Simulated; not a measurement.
C$_{2}$H$_{6}$NSi: geometry relaxation (part 1 of 2)

C$_{2}$H$_{6}$NSi, multiplicity 2, computed with r2SCAN/def2-SVP, UKS.

Figures and captions count atoms from 1; the log counts them from 0 in places.

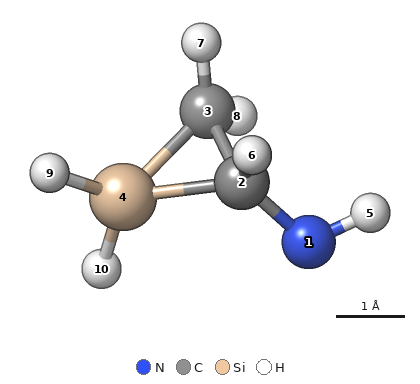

Fig. 1: The structure as given in the input (ball-and-stick view, seen at an oblique angle; atoms are numbered from 1 in the order of the input). Bond lengths as drawn: C–C 1.54 Å, C–H 1.08 to 1.09 Å, C–N 1.44 Å, C–Si 1.85 to 1.86 Å, H–N 1.01 Å and H–Si 1.48 Å.

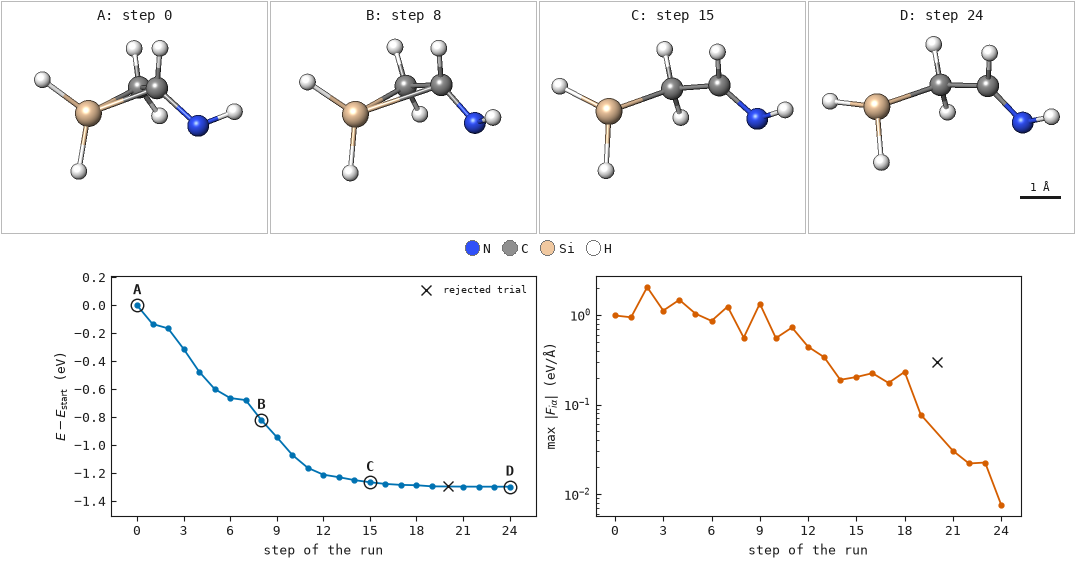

Fig. 2: Frames of the relaxation (ball-and-stick view, seen at a tilt) above the curves, on which the letters mark them (the first geometry is step 0 here and step 1 in the log).

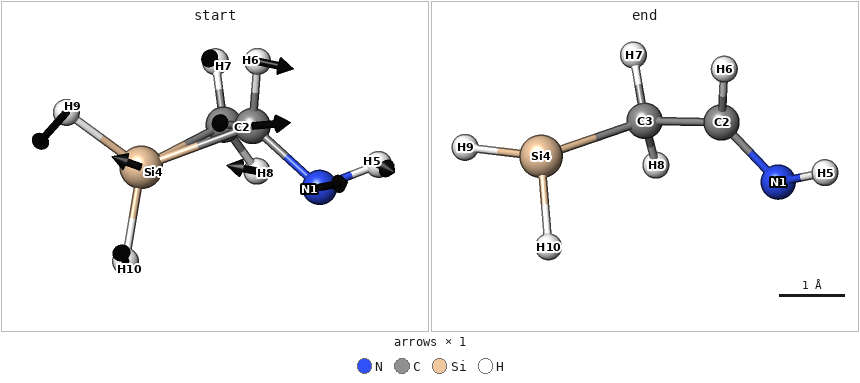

Fig. 3: Before (left) and after (right) the relaxation, at one scale (ball-and-stick view, seen at a tilt). The black arrows give the displacements, at true length. The energy falls by 1.297 eV in 24 geometry steps. The largest force component goes from 0.98 to 0.0076 eV/Å. The line search rejected the trial step at point 20 (counted from 0) and went back. The atom that moves furthest after the best rigid fit is H9 (1.41 Å). By element the largest moves are H 1.41 Å, N 0.74 Å, C 0.64 Å, Si 0.50 Å. Distances before and after: C2–Si4 1.862 → 2.839 Å, N1–C2 1.437 → 1.274 Å, C3–Si4 1.848 → 1.905 Å, C2–C3 1.539 → 1.494 Å. Bonds break: C2–Si4 (1.86 → 2.84 Å). Among the angles that change: C2–C3–Si4 65.9° → 112.8°, Si4–C3–H7 120.5° → 107.4°, Si4–C3–H8 117.1° → 107.8°. (Atoms are counted from 1 in the order of the input.)

The input and output of the run follow.

The input
```yaml
basis:
  gaussian:
    orbitals: def2-SVP
crystal:
  periodic: [false, false, false]
  atoms:
    - {symbol: "N", position_ang: [-1.337200, 0.826100, -0.314200]}
    - {symbol: C, position_ang: [0.048100, 0.587400, -0.015100]}
    - {symbol: C, position_ang: [0.296100, -0.519700, 1.025200]}
    - {symbol: Si, position_ang: [0.845000, -0.955900, -0.685100]}
    - {symbol: H, position_ang: [-1.774000, 1.401500, 0.397500]}
    - {symbol: H, position_ang: [0.701400, 1.454200, 0.118600]}
    - {symbol: H, position_ang: [1.025100, -0.311700, 1.801300]}
    - {symbol: H, position_ang: [-0.607900, -0.997000, 1.390600]}
    - {symbol: H, position_ang: [2.288700, -0.939900, -1.005500]}
    - {symbol: H, position_ang: [0.030300, -1.890100, -1.486800]}
magnetization:
  spin_polarized: true
  initial_magnetization: 1
hamiltonian:
  xc: {name: r2SCAN}
relax: {}
```

Run as:
```bash
dft run input.yaml --threads 1 --pin off --max-ram 3480MiB --events-out events.jsonl --progress --plain --runs-dir runs
```

The program's output
```
The last accepted step is kept in runs//last_step.txt (removed where the run ends without a failure and the disk answers)
Functional definition: r2SCAN
  name "r2SCAN"
  parameter k0 = 0.174
  parameter k1 = 0.065
  parameter a1 = 4.9479
  exchange = r2scan_x(k0 = k0, k1 = k1, a1 = a1)
  correlation = r2scan_c
1032 factors; their error is unknown
mean field evaluation 1: about -11520.1458 eV, gradient 3.8e1 eV
mean field evaluation 2: about -11505.2993 eV, gradient 6.2e1 eV
mean field evaluation 4: about -11527.9695 eV, gradient 4.2e0 eV
mean field evaluation 8: about -11528.0591 eV, gradient 1.5e-1 eV
mean field evaluation 16: about -11527.9860 eV, gradient 1.3e-3 eV
mean field -11527.98596339 eV, -423.6456702050 hartree, gradient 6.3e-5 eV, S^2 0.755168; 0 other end points of the search recorded, 0 dependent functions left out
the calculation of the forces begins
reference -11527.98597416 eV, -423.6456706007 hartree; 20, 19 occupied and 70, 71 virtual orbitals, 1032 factors
relax step   1: F+E_penalty+E_count = -11527.98596339 eV  Δ(F+E_penalty+E_count) = +0.000e0 eV  max|allowed force component| = 9.846e-1 eV/Å  Δτ_max = 0.0000 Å  (35 SCF iters, accepted)
these checks for a lower state are left out or cut short: starts, cluster_reference, orbital_swaps, neighbouring_geometries, increment
1032 factors; their error is unknown
mean field -11528.11978074 eV, -423.6505879020 hartree, gradient 1.3e-5 eV, S^2 0.755656; 0 other end points of the search recorded, 0 dependent functions left out
[... from here on the field's lines of each further geometry are left out, up to the last ...]
relax step   2: F+E_penalty+E_count = -11528.11978074 eV  Δ(F+E_penalty+E_count) = -1.338e-1 eV  max|allowed force component| = 9.403e-1 eV/Å  Δτ_max = 0.1947 Å  (42 SCF iters, accepted)
relax step   3: F+E_penalty+E_count = -11528.15123788 eV  Δ(F+E_penalty+E_count) = -3.146e-2 eV  max|allowed force component| = 2.041e0 eV/Å  Δτ_max = 0.1950 Å  (41 SCF iters, accepted)
relax step   4: F+E_penalty+E_count = -11528.29779001 eV  Δ(F+E_penalty+E_count) = -1.466e-1 eV  max|allowed force component| = 1.116e0 eV/Å  Δτ_max = 0.2000 Å  (42 SCF iters, accepted)
relax step   5: F+E_penalty+E_count = -11528.46043488 eV  Δ(F+E_penalty+E_count) = -1.626e-1 eV  max|allowed force component| = 1.472e0 eV/Å  Δτ_max = 0.1968 Å  (41 SCF iters, accepted)
relax step   6: F+E_penalty+E_count = -11528.58454986 eV  Δ(F+E_penalty+E_count) = -1.241e-1 eV  max|allowed force component| = 1.033e0 eV/Å  Δτ_max = 0.2000 Å  (43 SCF iters, accepted)
relax step   7: F+E_penalty+E_count = -11528.64925919 eV  Δ(F+E_penalty+E_count) = -6.471e-2 eV  max|allowed force component| = 8.571e-1 eV/Å  Δτ_max = 0.2000 Å  (44 SCF iters, accepted)
relax step   8: F+E_penalty+E_count = -11528.66385259 eV  Δ(F+E_penalty+E_count) = -1.459e-2 eV  max|allowed force component| = 1.237e0 eV/Å  Δτ_max = 0.0607 Å  (38 SCF iters, accepted)
relax step   9: F+E_penalty+E_count = -11528.80582472 eV  Δ(F+E_penalty+E_count) = -1.420e-1 eV  max|allowed force component| = 5.573e-1 eV/Å  Δτ_max = 0.1999 Å  (45 SCF iters, accepted)
relax step  10: F+E_penalty+E_count = -11528.92806189 eV  Δ(F+E_penalty+E_count) = -1.222e-1 eV  max|allowed force component| = 1.335e0 eV/Å  Δτ_max = 0.1960 Å  (45 SCF iters, accepted)
relax step  11: F+E_penalty+E_count = -11529.05557553 eV  Δ(F+E_penalty+E_count) = -1.275e-1 eV  max|allowed force component| = 5.506e-1 eV/Å  Δτ_max = 0.1995 Å  (39 SCF iters, accepted)
relax step  12: F+E_penalty+E_count = -11529.14825488 eV  Δ(F+E_penalty+E_count) = -9.268e-2 eV  max|allowed force component| = 7.235e-1 eV/Å  Δτ_max = 0.1912 Å  (39 SCF iters, accepted)
relax step  13: F+E_penalty+E_count = -11529.19719995 eV  Δ(F+E_penalty+E_count) = -4.895e-2 eV  max|allowed force component| = 4.416e-1 eV/Å  Δτ_max = 0.1993 Å  (38 SCF iters, accepted)
relax step  14: F+E_penalty+E_count = -11529.21509101 eV  Δ(F+E_penalty+E_count) = -1.789e-2 eV  max|allowed force component| = 3.375e-1 eV/Å  Δτ_max = 0.2000 Å  (37 SCF iters, accepted)
relax step  15: F+E_penalty+E_count = -11529.23594119 eV  Δ(F+E_penalty+E_count) = -2.085e-2 eV  max|allowed force component| = 1.887e-1 eV/Å  Δτ_max = 0.0571 Å  (38 SCF iters, accepted)
relax step  16: F+E_penalty+E_count = -11529.25118717 eV  Δ(F+E_penalty+E_count) = -1.525e-2 eV  max|allowed force component| = 2.026e-1 eV/Å  Δτ_max = 0.1999 Å  (37 SCF iters, accepted)
relax step  17: F+E_penalty+E_count = -11529.26317639 eV  Δ(F+E_penalty+E_count) = -1.199e-2 eV  max|allowed force component| = 2.236e-1 eV/Å  Δτ_max = 0.1917 Å  (37 SCF iters, accepted)
relax step  18: F+E_penalty+E_count = -11529.27012089 eV  Δ(F+E_penalty+E_count) = -6.945e-3 eV  max|allowed force component| = 1.741e-1 eV/Å  Δτ_max = 0.0464 Å  (37 SCF iters, accepted)
relax step  19: F+E_penalty+E_count = -11529.27251057 eV  Δ(F+E_penalty+E_count) = -2.390e-3 eV  max|allowed force component| = 2.314e-1 eV/Å  Δτ_max = 0.1999 Å  (38 SCF iters, accepted)
relax step  20: F+E_penalty+E_count = -11529.28063358 eV  Δ(F+E_penalty+E_count) = -8.123e-3 eV  max|allowed force component| = 7.720e-2 eV/Å  Δτ_max = 0.0703 Å  (36 SCF iters, accepted)
relax step  21: F+E_penalty+E_count = -11529.27951606 eV  Δ(F+E_penalty+E_count) = +1.118e-3 eV  max|allowed force component| = 2.951e-1 eV/Å  Δτ_max = 0.0299 Å  (37 SCF iters, rejected (line search))
relax step  22: F+E_penalty+E_count = -11529.28245815 eV  Δ(F+E_penalty+E_count) = -1.825e-3 eV  max|allowed force component| = 3.049e-2 eV/Å  Δτ_max = 0.0145 Å  (38 SCF iters, accepted)
relax step  23: F+E_penalty+E_count = -11529.28281183 eV  Δ(F+E_penalty+E_count) = -3.537e-4 eV  max|allowed force component| = 2.199e-2 eV/Å  Δτ_max = 0.0256 Å  (37 SCF iters, accepted)
relax step  24: F+E_penalty+E_count = -11529.28296154 eV  Δ(F+E_penalty+E_count) = -1.497e-4 eV  max|allowed force component| = 2.252e-2 eV/Å  Δτ_max = 0.0239 Å  (37 SCF iters, accepted)
the calculation of the forces begins
reference -11529.28302329 eV, -423.6933362773 hartree; 20, 19 occupied and 70, 71 virtual orbitals, 1032 factors
relax step  25: F+E_penalty+E_count = -11529.28301210 eV  Δ(F+E_penalty+E_count) = -5.056e-5 eV  max|allowed force component| = 7.596e-3 eV/Å  Δτ_max = 0.0035 Å  (29 SCF iters, accepted)
1032 factors; their error is unknown
mean field -11529.28301210 eV, -423.6933358660 hartree, gradient 1.8e-5 eV, S^2 0.753873; 1 other end points of the search recorded, 0 dependent functions left out
the calculation of the forces begins
reference -11529.28302329 eV, -423.6933362773 hartree; 20, 19 occupied and 70, 71 virtual orbitals, 1032 factors
Total energy: -11529.28302329 eV, -423.6933362773 hartree
Atom 0 at    -1.638296     0.782687     0.378847 Å, force     0.006330     0.001188    -0.001567 eV/Å
Atom 1 at    -0.365938     0.846584     0.395901 Å, force    -0.005119     0.007421     0.004437 eV/Å
Atom 2 at     0.475452    -0.347056     0.709840 Å, force    -0.002503    -0.003835     0.003937 eV/Å
Atom 3 at     1.288149    -1.103502    -0.837907 Å, force     0.003370    -0.004631    -0.007596 eV/Å
Atom 4 at    -2.030878     1.695839     0.122356 Å, force     0.002356    -0.003143    -0.001934 eV/Å
Atom 5 at     0.202747     1.772605     0.157403 Å, force    -0.001757    -0.002444     0.000840 eV/Å
Atom 6 at     1.286058    -0.082415     1.411702 Å, force    -0.001686    -0.000114    -0.002713 eV/Å
Atom 7 at    -0.159108    -1.124436     1.172466 Å, force     0.001119     0.000620     0.000970 eV/Å
Atom 8 at     2.196453    -2.230819    -0.458050 Å, force    -0.004586     0.004875    -0.001105 eV/Å
Atom 9 at     0.260961    -1.554587    -1.826059 Å, force     0.002476     0.000062     0.004732 eV/Å
Dipole moment:     0.261752     0.245839     0.037850 e Å
```

Trajectory as extended XYZ (Å, eV, eV/Å), 25 frames, from step=1 to step=25
```
10
Properties=species:S:1:pos:R:3:forces:R:3 step=1 energy=-11527.98596
N    -1.3372    0.8261   -0.3142    0.5406  -0.9846  -0.6408
C     0.0481    0.5874   -0.0151   -0.8855   0.4593  -0.3816
C     0.2961   -0.5197    1.0252    0.0185  -0.2406   0.1303
Si    0.8450   -0.9559   -0.6851    0.2091  -0.2013  -0.5422
H    -1.7740    1.4015    0.3975    0.1052   0.7582   0.6662
H     0.7014    1.4542    0.1186    0.0754   0.3957   0.1911
H     1.0251   -0.3117    1.8013    0.2004   0.1230   0.3344
H    -0.6079   -0.9970    1.3906   -0.3008  -0.2279   0.1871
H     2.2887   -0.9399   -1.0055    0.1388  -0.0082   0.0542
H     0.0303   -1.8901   -1.4868   -0.1017  -0.0736   0.0013
10
Properties=species:S:1:pos:R:3:forces:R:3 step=2 energy=-11528.11978
N    -1.3830    0.7604   -0.2645   -0.0003   0.5101   0.9403
C     0.0111    0.5659   -0.0242   -0.6735   0.7681  -0.1310
C     0.3025   -0.5452    1.0188    0.0815  -0.4558   0.0865
Si    0.8563   -0.9567   -0.7072    0.1297  -0.2289  -0.1151
H    -1.6893    1.5720    0.3572    0.4502  -0.7087  -0.9043
H     0.6244    1.4693    0.1358    0.0621  -0.0047   0.0821
H     1.0224   -0.2963    1.8042    0.0325   0.0517   0.0392
H    -0.5848   -1.0674    1.3922   -0.0653   0.0235   0.0229
H     2.3122   -0.9325   -0.9952   -0.0013   0.0599  -0.0270
H     0.0438   -1.9146   -1.4905   -0.0156  -0.0153   0.0064
10
Properties=species:S:1:pos:R:3:forces:R:3 step=3 energy=-11528.15124
N    -1.4143    0.6988   -0.1892    0.0450   2.0414   1.0496
C    -0.0150    0.5535    0.0012   -0.6566   0.5943   0.2589
C     0.3169   -0.5791    1.0266    0.2006  -0.3924  -0.0817
Si    0.8556   -0.9535   -0.7149    0.0783  -0.2713   0.1507
H    -1.6339    1.7003    0.2211    0.2782  -1.9923  -1.1449
H     0.5809    1.4710    0.1706    0.0656  -0.1661  -0.0410
H     1.0367   -0.3101    1.8099   -0.0039  -0.0084  -0.0731
H    -0.5660   -1.1087    1.4090    0.0252   0.0893  -0.0407
H     2.3099   -0.8978   -1.0156   -0.0492   0.0796  -0.0612
H     0.0447   -1.9196   -1.4923    0.0167   0.0260  -0.0166
10
Properties=species:S:1:pos:R:3:forces:R:3 step=4 energy=-11528.29779
N    -1.4199    0.7150   -0.2102    0.5260   0.7966   1.1162
C    -0.0553    0.5488    0.1120   -0.3709   0.5335  -0.3597
C     0.3579   -0.6370    1.0497   -0.4921   0.2039  -0.0965
Si    0.8316   -0.9425   -0.7015    0.1571  -0.2579  -0.0826
H    -1.6044    1.7323    0.0259   -0.0034  -0.9799  -0.7230
H     0.5520    1.4653    0.2364    0.1062  -0.1655   0.1246
H     1.1082   -0.3673    1.8035   -0.0815  -0.0474  -0.0204
H    -0.5505   -1.1114    1.4416    0.1986  -0.2113   0.1061
H     2.2707   -0.8296   -1.0579   -0.0491   0.0331  -0.0239
H     0.0253   -1.9187   -1.4730    0.0091   0.0949  -0.0408
10
Properties=species:S:1:pos:R:3:forces:R:3 step=5 energy=-11528.46044
N    -1.4282    0.7001   -0.0850    0.2733   1.4724   0.1869
C    -0.0671    0.5622    0.1532   -0.4807   0.0360   0.3355
C     0.3566   -0.6409    1.0579   -0.1651   0.2232  -0.2101
Si    0.8231   -0.9441   -0.6963    0.1204  -0.1253  -0.0471
H    -1.5813    1.7547   -0.1682    0.0227  -1.4668  -0.2379
H     0.5529    1.4686    0.2701    0.1557  -0.0964  -0.0140
H     1.1190   -0.3834    1.8010    0.0091  -0.0803   0.0166
H    -0.5236   -1.1590    1.4588    0.1004  -0.0434   0.0377
H     2.2532   -0.8061   -1.0773   -0.0252   0.0139  -0.0333
H     0.0111   -1.8972   -1.4876   -0.0106   0.0667  -0.0343
10
Properties=species:S:1:pos:R:3:forces:R:3 step=6 energy=-11528.58455
N    -1.4131    0.6921   -0.0592   -0.1568   1.0330   0.0126
C    -0.0926    0.5718    0.2497   -0.1324   0.3391   0.1570
C     0.3597   -0.6262    1.0841   -0.1561  -0.0500  -0.0728
Si    0.8035   -0.9193   -0.6800    0.3211  -0.2988  -0.3254
H    -1.5520    1.6925   -0.3560    0.0160  -1.0036  -0.0057
H     0.5598    1.4623    0.2893    0.1061  -0.0034   0.1030
H     1.1520   -0.4231    1.8078    0.0964   0.0327   0.0563
H    -0.4868   -1.1890    1.4908   -0.0160  -0.0596   0.0417
H     2.2250   -0.7904   -1.1017   -0.0302   0.0075   0.0351
H    -0.0397   -1.8159   -1.4983   -0.0480   0.0031  -0.0017
```

Time and hardware: the run behind this (10 atoms in its input) needed 3.9 min of wall time on one thread of Arm Neoverse V1. The host was shared, so the time is rough. The program was a development build.
